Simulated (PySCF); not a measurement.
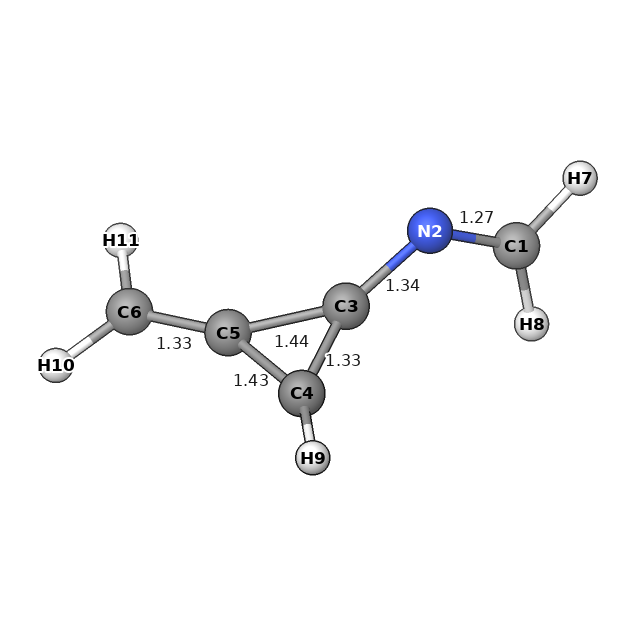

Bond lengths are marked in Å; every bond is drawn as one stick. The geometry was computed by an optimisation with PBE0-D3(BJ)/def2-SVP. No frequency run is at hand to confirm it as a minimum.

Question: Which of the marked bonds are single, double, triple or aromatic?

Answer: C1–N2 double; N2–C3 single; C3–C4 double; C3–C5 single; C4–C5 single; C5–C6 double.

Question: Give the structure as SMILES.

Answer: C=NC1=CC1=C

The PBE0-D3(BJ)/def2-SVP geometry optimisation behind this (11 atoms in its input) took 28 s on one thread (processor not recorded).
